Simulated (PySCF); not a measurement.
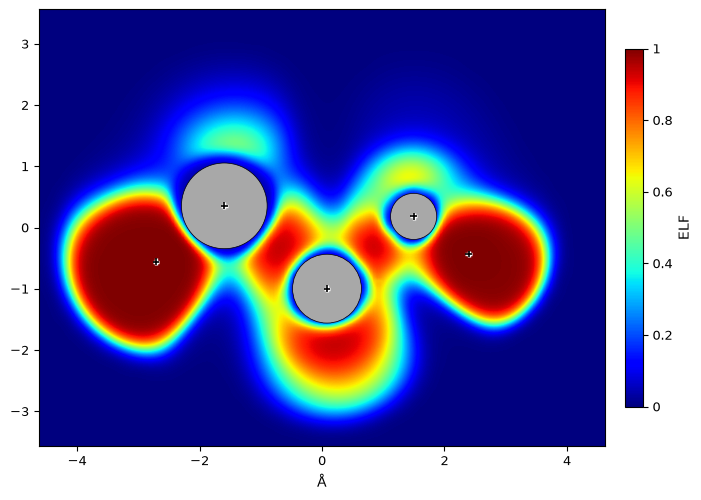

The electron localisation function on a plane through atoms (crosses mark nuclei in the plane; grey discs cover the cores).

Level of theory: CAM-B3LYP/def2-SVPD, SCF density, gas phase (PySCF).

Candidates:
A. C$_{2}$H$_{5}$NSSi
B. C$_{5}$H$_{8}$ClNiP
C. Cl$_{3}$Ga$_{3}$H$_{3}$N$_{3}$

Which system is this?

Answer. Candidate A: C$_{2}$H$_{5}$NSSi on the plane of atoms C3, S4 and Si5, which holds C, S, Si and H. C–S (1.84 Å): the ELF peaks at about 0.90 between the atoms: localised, covalent bonding. Si–S (2.15 Å): the ELF peaks at about 0.95 between the atoms (localised, covalent bonding).

Run times: 3 timed runs behind this (TDDFT CAM-B3LYP/def2-SVPD) took 46 s to 5.9 min of wall time each, on one thread of AMD EPYC or Intel Xeon at 2.5 GHz. Shared hosts.
